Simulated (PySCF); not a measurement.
**C5H8BrO: EPR calculation**

C5H8BrO, multiplicity 2, computed with UKS B3LYP, def2-TZVP-core on Br, pcH-1 on C H O, non-relativistic, mean-field spin-orbit, GIAO (PySCF 2.14.0).

It belongs to a series of runs on one base structure; here: H removed from sp3 C.

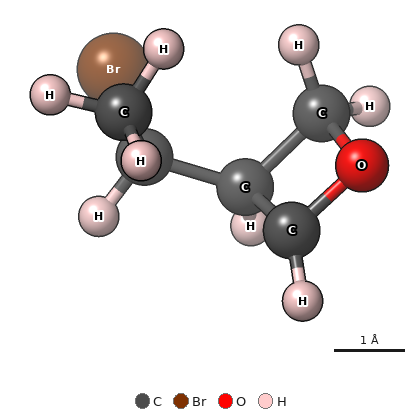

Figure 1. The input geometry (ball-and-stick view, seen at a tilt). Bond lengths as drawn: Br–C 1.98 Å, C–C 1.49 to 1.54 Å, C–H 1.07 to 1.10 Å and C–O 1.38 to 1.43 Å.

### Summary

```json
{"quantity": "outcome", "value": "converged"}
{"quantity": "total energy", "value": "−2844.699741 hartree"}
{"quantity": "⟨S²⟩", "value": "0.754"}
{"quantity": "isotropic g", "value": "2.0045"}
{"quantity": "hardware", "value": "1 CPU thread, shared host"}
{"quantity": "wall time", "value": "3.6 min"}
{"quantity": "peak memory", "value": "1.3 GiB"}
```

### The input
```
{"job": {"kind": "epr", "basis": "pcH-1"}, "charge": 0, "multiplicity": 2}
C      1.670566     0.021514    -0.456634
C      0.700327    -0.862173     0.301348
Br     1.185747    -0.883492     2.217931
C     -0.762243    -0.439629     0.192173
C     -1.229318     0.026492    -1.148502
O     -1.621858     1.276529    -0.706989
C     -1.133307     0.994085     0.609339
H      2.684584    -0.360796    -0.360818
H      1.393004     0.032064    -1.509605
H      1.653486     1.042977    -0.083294
H      0.802269    -1.900950    -0.022254
H     -1.385382    -1.205447     0.672542
H     -1.728593    -0.458941    -1.963566
H     -1.928782     1.077468     1.351454
H     -0.304913     1.648289     0.884964
```

The first line tells a small driver script what to run in PySCF; the rest is the geometry in Å.

Run as:
```bash
OMP_NUM_THREADS=1 python <driver script> task.json out
```

### The program's output
```
UKS, coarse grid
  cycle   1  E = -2844.60195511  |g| = 1.61e+00
  cycle   2  E = -2844.50022113  |g| = 8.58e-01
  cycle   3  E = -2844.53868718  |g| = 7.09e-01
  cycle   4  E = -2844.69725605  |g| = 1.07e-01
  cycle   5  E = -2844.69929803  |g| = 3.54e-02
  cycle   6  E = -2844.69974293  |g| = 1.01e-02
  cycle   7  E = -2844.69979552  |g| = 3.55e-03
  cycle   8  E = -2844.69980091  |g| = 1.06e-03
  cycle   9  E = -2844.69980400  |g| = 5.09e-04
UKS, final grid
  cycle   1  E = -2844.69974076  |g| = 5.34e-04
  cycle   2  E = -2844.69974060  |g| = 9.04e-04
  cycle   3  E = -2844.69974087  |g| = 9.48e-05
  cycle   4  E = -2844.69974087  |g| = 4.27e-05
  cycle   5  E = -2844.69974087  |g| = 1.31e-05
E = -2844.69974087 Eh   <S^2> = 0.7536 (exact 0.7500)
g shifts (ppm)      1          2          3
  rmc          -201       -201       -201
  gc             -3         48         45
  oz_so         592       2488       3833
  total         388       2335       3678
hyperfine (MHz)  atom isotope    a_iso     a_fc   dipolar eigenvalues
    0   13C       6.91       6.91     -1.81     -0.34      2.15
    1   13C      54.36      54.33     -2.99     -1.64      4.63
    2  79Br      -4.07      -4.12     -1.79      0.26      1.53
    3   13C     -20.72     -20.73     -2.98     -1.58      4.56
    4   13C     160.05     160.04    -72.76    -71.67    144.42
    5   17O     -27.80     -27.83    -78.67     37.86     40.82
    6   13C      -2.01      -2.02     -1.56     -1.46      3.02
    7    1H       0.24       0.24     -1.74     -1.16      2.90
    8    1H       2.62       2.61     -6.39     -3.45      9.83
    9    1H      -0.29      -0.29     -2.51     -1.82      4.32
   10    1H      -1.53      -1.54     -2.66     -2.30      4.96
   11    1H      77.14      77.14     -4.47     -2.63      7.11
   12    1H     -20.18     -20.21    -33.47     -1.82     35.29
   13    1H      11.20      11.20     -3.41     -2.80      6.21
   14    1H       0.44       0.44     -3.84     -2.80      6.64
```

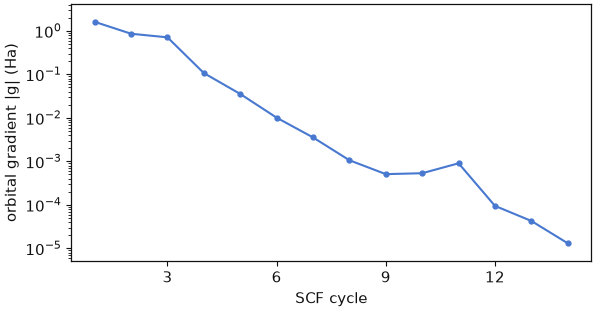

Figure 2. Convergence of the self-consistent field: orbital gradient |g| against the SCF cycle. All cycles printed in the log are drawn one after another.

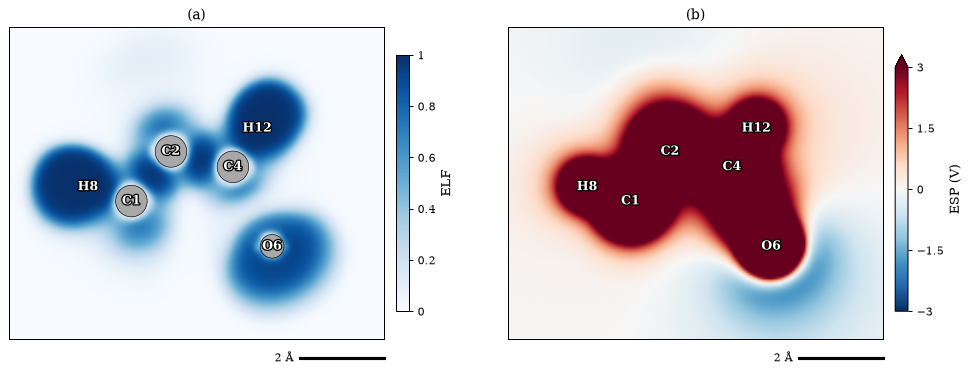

Figure 3. (a) ELF; (b) molecular electrostatic potential on the plane of atoms C2, C1 and H8. Grey discs, where drawn, cover atomic cores. Atoms in the plane: C, O and H. C–C (1.52 Å): the ELF peaks at about 0.95 between the atoms, which marks localised, shared-pair bonding. C–H (1.09 Å): the ELF climbs to about 1 towards the hydrogen, as it does in any bond to H (a covalent bond by its length). C–C (1.52 Å): the ELF peaks at about 0.95 between the atoms (localised, shared-pair bonding).

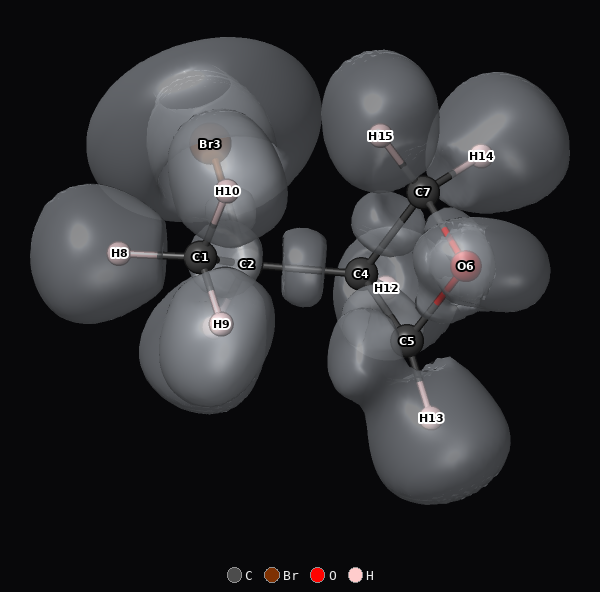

Figure 4. Isosurface of the electron localisation function at 0.75 (grey), seen at a tilt. Core shells and regions of very low density are left out. Values along the shortest contacts: C–C (1.49 Å): the ELF peaks at about 0.95 between the atoms (a covalent bond).

Hardware used: one thread of Arm Neoverse V2. The machine was shared with other jobs.
